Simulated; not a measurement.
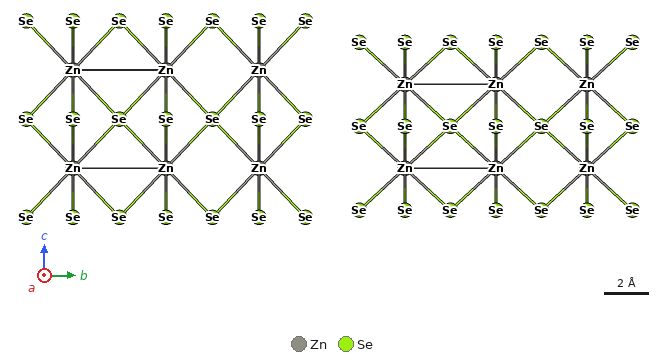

Two geometries of a crystal of ZnSe₂ (a generated structure, set up in P4/mmm) (coarse preliminary run), drawn at one scale. One is the start of a relaxation, the other its converged end. The picture is a ball-and-stick view of the cell of the calculation, repeated 1 × 2 × 1 with one cell outlined, seen along the a axis.

Theory: DFT PBE, scalar-relativistic, plane waves, PAW. Set-up: plane-wave cutoff 420 eV; k-point mesh 4 × 4 × 4; occupations gaussian; smearing width 0.1 eV; no spin polarisation; cell and atoms relaxed; force threshold 0.04 eV/Å; at most 70 steps.

Which of the two is the end point?

The right one is the relaxed one. No atom moves by more than 0.005 Å relative to the cell. The drawn cell changes as follows: a = b 4.250 → 4.158 Å (−2.2 %), c 4.487 → 3.834 Å (−14.5 %); the volume changes by −18.2 %. Near-neighbour distances that change, for instance: Se–Zn 3.090 → 2.828 Å. The space group stays P4/mmm (No. 123). After 4 accepted moves (5 points after the start) the energy has fallen by 155 meV per atom. All forces vanish by symmetry, so only the cell relaxes. The pressure goes from −6.32 to −0.02 GPa. At 1 point the geometry stayed and the basis and grid were re-selected for the new cell (energy shift of 0.7 meV per atom at most each time).

The PBE cell relaxation behind this (3 atoms in its input) took 15 s of wall time on one thread of Intel Xeon at 2.7 GHz, with a peak memory of 0.39 GiB. The command was `dft run input.yaml --threads 1 --pin off --max-ram 2560MiB --backend cpu --events-out ev --progress --plain --runs-dir out`. The host was shared, and the program was a development build.
